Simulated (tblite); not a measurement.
**CH₆ClNOTi: property calculation**

CH₆ClNOTi, computed with GFN2-xTB, R-SCC, GBe solvent (tblite 0.8.0).

The geometry: force field.

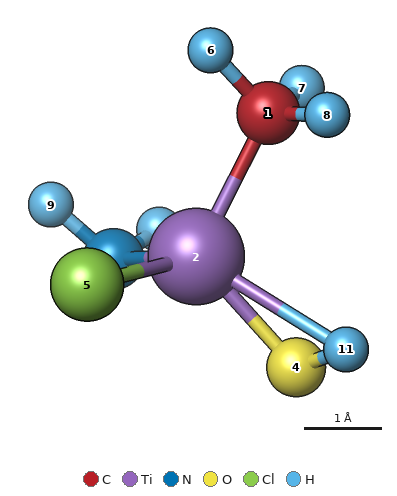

Fig. 1: The input geometry (ball-and-stick view, seen at a tilt; atoms are numbered from 1 in the order of the input). Sticks mark near contacts.

Key numbers:

- outcome: converged
- total energy: −18.403378 hartree
- basis functions: 36
- largest force: 2.925 eV/Å
- HOMO: −10.24 eV
- LUMO: −8.31 eV
- dipole moment: 5.53 D
- hardware: 1 thread of Arm Neoverse V1, 24 GiB of memory available, shared host
- peak memory: 0.12 GiB

The input (job.py):
```python
"""GFN2-xTB single point with population analysis"""
import json
import numpy as np
from tblite.interface import Calculator
from tblite.interface import symbols_to_numbers

symbols = list(map(str, np.loadtxt("molecule.xyz", skiprows=2, usecols=0, dtype=str, ndmin=1)))
numbers = np.array(symbols_to_numbers(symbols))
positions = np.loadtxt("molecule.xyz", skiprows=2, usecols=(1, 2, 3), ndmin=2) / 0.52917721

calc = Calculator("GFN2-xTB", numbers, positions, charge=0, uhf=0)
calc.add("gbe-solvation", 24.5, "p16")
calc.add("bond-orders")
calc.add("molecular-multipoles")
wfn = calc.singlepoint()

thr = 0.3
print(f"Total energy: {wfn.get('energy') * 2625.4996:.8f} kJ/mol")
eps = np.atleast_2d(wfn.get("orbital-energies")) * 27.211386
occ = np.atleast_2d(wfn.get("orbital-occupations"))
filled = occ.sum(axis=0) if eps.shape[0] == 1 else occ[0]
homo = np.nonzero(filled > 0.5)[0].max()
print(f"HOMO {eps[0, homo]:.4f} eV")
if homo + 1 < eps.shape[1]:
    print(f"LUMO {eps[0, homo + 1]:.4f} eV, gap {eps[0, homo + 1] - eps[0, homo]:.4f} eV")
mu = wfn.get("dipole") * 2.541746
print(f"|mu|: {np.linalg.norm(mu):.4f} D, components " + " ".join(f"{c:.4f}" for c in mu))
q = wfn.get("charges")
print("atom     charge    atomic energy/Eh")
for i, (s, e) in enumerate(zip(symbols, wfn.get("energies"))):
    print(f"{s:<2}{i + 1:<3} {q[i]:9.4f} {e:14.6f}")
bo = wfn.get("bond-orders")
bo = bo[..., 0] if bo.ndim == 3 else bo
print("Bond orders above {}:".format(thr))
for i in range(len(symbols)):
    for k in range(i):
        if bo[i, k] > thr:
            print(f"  {symbols[k]}{k + 1}-{symbols[i]}{i + 1}  {bo[i, k]:.3f}")
print("traceless quadrupole (xx xy yy xz yz zz, e bohr^2):", np.round(wfn.get("quadrupole"), 4))
out = {k: np.asarray(wfn.get(k)).tolist() for k in ("energy", "gradient", "charges", "dipole", "orbital-energies", "orbital-occupations", "bond-orders", "energies", "quadrupole")}
out.update(symbols=symbols, positions=(positions * 0.529177210903).tolist())
json.dump(out, open("results.json", "w"))
```

File molecule.xyz:
```
11
start geometry
C     -1.301600     0.577900     0.445200
Ti     0.381800    -0.176900    -0.540500
N      1.918600    -0.208800     0.772000
O      0.081800    -1.989200    -1.164000
Cl     0.941000     1.165600    -2.382200
H     -1.242700     1.737800     0.535500
H     -1.425600     0.166300     1.442200
H     -2.212000     0.410600    -0.179200
H      2.190600     0.802100     1.038700
H      1.585600    -0.623900     1.694400
H     -0.852000    -1.918700    -1.641400
```

Run as:
```bash
python job.py
```

The program's output:
```
------------------------------------------------------------
  cycle        total energy    energy error   density error
------------------------------------------------------------
      1     -18.11945041493  -1.8206298E+01   3.1198990E-01
      2     -18.38638587328  -2.6693546E-01   2.0284003E-01
      3     -18.40114081702  -1.4754944E-02   7.6983368E-02
      4     -18.40256358187  -1.4227649E-03   4.5103073E-02
      5     -18.40317119943  -6.0761756E-04   1.3929233E-02
      6     -18.40316756505   3.6343829E-06   6.8241421E-03
      7     -18.40328610362  -1.1853857E-04   6.5552199E-03
      8     -18.40336571060  -7.9606981E-05   1.8308334E-03
      9     -18.40337412437  -8.4137758E-06   1.0392057E-03
     10     -18.40337765471  -3.5303309E-06   4.1490327E-04
     11     -18.40337804712  -3.9241257E-07   2.0539160E-04
     12     -18.40337810794  -6.0817147E-08   9.2031902E-05
     13     -18.40337811533  -7.3898647E-09   4.3223982E-05
     14     -18.40337811902  -3.6985348E-09   2.8178657E-05
     15     -18.40337812132  -2.2988758E-09   8.6294554E-06
------------------------------------------------------------

 total:                                   0.007 sec
Total energy: -48318.06189618 kJ/mol
HOMO -10.2429 eV
LUMO -8.3052 eV, gap 1.9377 eV
|mu|: 5.5270 D, components -3.6661 0.7029 4.0760
atom     charge    atomic energy/Eh
C 1     -0.2642      -2.159732
Ti2      0.9553      -1.628162
N 3     -0.4783      -2.988359
O 4     -0.6192      -4.189764
Cl5     -0.4756      -4.683420
H 6      0.0650      -0.481334
H 7      0.0876      -0.476106
H 8      0.0753      -0.479995
H 9      0.1715      -0.453334
H 10     0.1795      -0.449985
H 11     0.3031      -0.413188
Bond orders above 0.3:
  C1-Ti2  1.006
  Ti2-N3  1.108
  Ti2-O4  1.002
  Ti2-Cl5  0.810
  C1-H6  0.913
  C1-H7  0.922
  C1-H8  0.913
  N3-H9  0.894
  N3-H10  0.898
  O4-H11  0.843
traceless quadrupole (xx xy yy xz yz zz, e bohr^2): [ 3.8228  6.3638 -2.9241 16.0612 12.9809 -0.8987]
```

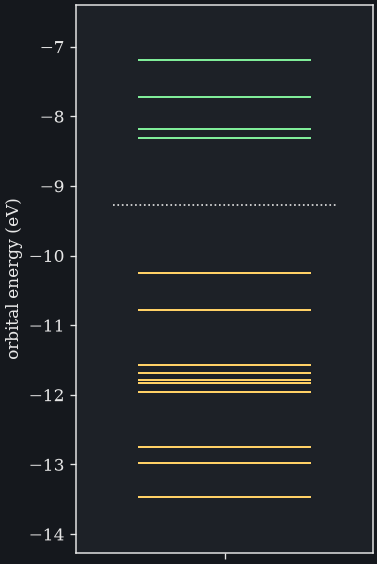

Fig. 2: Orbital energies near the frontier; the dotted line parts filled from empty levels, and levels within 0.02 eV of each other stand side by side. Highest filled −10.24 eV, lowest empty −8.31 eV, 1.93 eV apart.

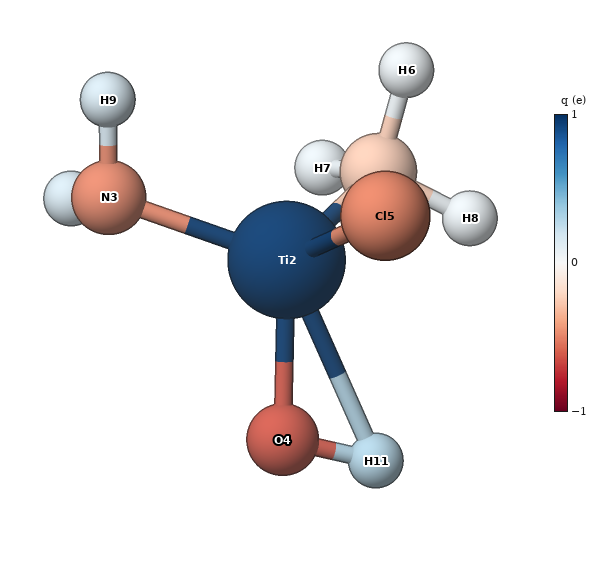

Fig. 3: Mulliken charges, as the colour of each atom (ball-and-stick view, seen at a tilt; atoms are numbered from 1 in the order of the input). By element: C −0.26, Ti +0.96, N −0.48, O −0.62, Cl −0.48 and H +0.06 to +0.30 e.

Timing: the tblite run behind this (11 atoms in its input) took 0.2 s of wall time on one thread of Arm Neoverse V1. The machine was shared with other jobs.
